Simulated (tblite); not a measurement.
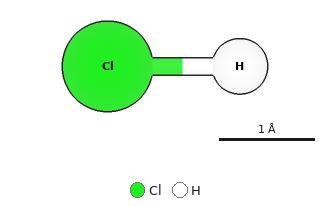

*The structure as given in the input (ball-and-stick view, seen on its broad side).*

Bond lengths as drawn: Cl–H 1.39 Å.

**Geometry relaxation of HCl**

HCl (hydrogen chloride), SMILES Cl, computed with GFN2-xTB geometry optimisation, gas phase (tblite 0.8.0).

**Output**
```
step      E/eV     max force
  0    -137.37103    1.914
  1    -137.45633    1.166
  2    -137.48713    0.590
  3    -137.49383    0.102
  4    -137.49406    0.007
```

**Trajectory as extended XYZ (Å, eV, eV/Å), 5 frames, from step=0 to step=4**
```
2
Properties=species:S:1:pos:R:3:forces:R:3 step=0 energy=-137.37103
Cl    0.6991   -0.0061   -0.0053   -1.9140   0.0200  -0.0240
H    -0.6936    0.0087   -0.0230    1.9140  -0.0200   0.0240
2
Properties=species:S:1:pos:R:3:forces:R:3 step=1 energy=-137.45633
Cl    0.6717   -0.0058   -0.0056   -1.1660   0.0120  -0.0150
H    -0.6662    0.0084   -0.0227    1.1660  -0.0120   0.0150
2
Properties=species:S:1:pos:R:3:forces:R:3 step=2 energy=-137.48713
Cl    0.6291   -0.0054   -0.0062    0.5900  -0.0060   0.0080
H    -0.6236    0.0079   -0.0221   -0.5900   0.0060  -0.0080
2
Properties=species:S:1:pos:R:3:forces:R:3 step=3 energy=-137.49383
Cl    0.6434   -0.0055   -0.0060   -0.1020   0.0010  -0.0010
H    -0.6379    0.0081   -0.0223    0.1020  -0.0010   0.0010
2
Properties=species:S:1:pos:R:3:forces:R:3 step=4 energy=-137.49406
Cl    0.6413   -0.0055   -0.0060   -0.0070   0.0000   0.0000
H    -0.6358    0.0080   -0.0223    0.0070   0.0000   0.0000
```

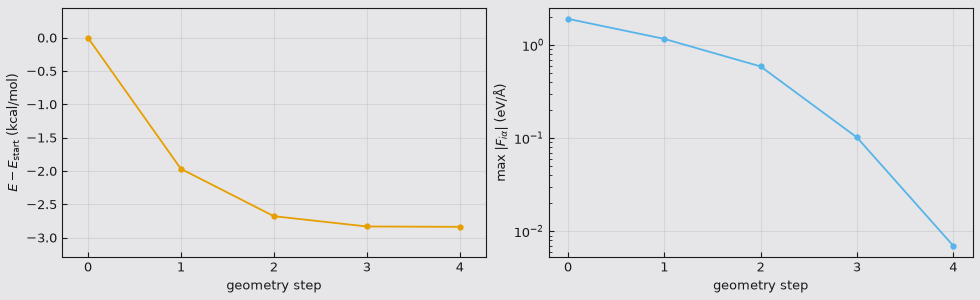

*Progress of the relaxation, step by step (steps are counted from 0).*

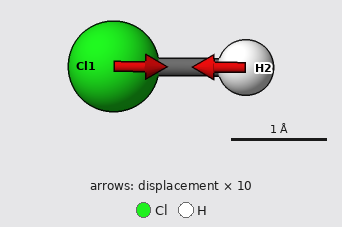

*The starting structure with the displacements as red arrows, magnified 10 times (ball-and-stick view, seen at a tilt). The two geometries are laid on each other by the best rigid fit.*

The largest moves after the best rigid fit, 0.058 Å, are those of Cl1 and H2. By element the largest moves are Cl 0.058 Å, H 0.058 Å. Among the contacts that change: Cl1–H2 1.393 → 1.277 Å. The energy falls by 2.84 kcal/mol in 4 geometry steps. The largest force component goes from 1.9 to 0.007 eV/Å. (Atoms are counted from 1 in the order of the input.)

The run was set up as follows.

**Input**
```
{"job": {"kind": "relax", "xc": "GFN2-xTB", "basis": "xTB"}, "charge": 0, "multiplicity": 1}
Cl     0.699100    -0.006100    -0.005300
H     -0.693600     0.008700    -0.023000
```

The first line tells a small driver script what to run in tblite; the rest is the geometry in Å.

Launched with:
```bash
OMP_NUM_THREADS=1 python <driver script> task.json out
```

**Key numbers**

| quantity | value |
| --- | --- |
| outcome | converged |
| total energy | −137.4941 eV |
| hardware | 1 CPU thread, shared host |
| peak memory | 0.19 GiB |

Time and hardware: the GFN2-xTB geometry optimisation behind this (2 atoms in its input) needed 0.01 s of wall time on one thread of Intel Xeon 6975P-C. The machine was shared with other jobs, which can slow a run.
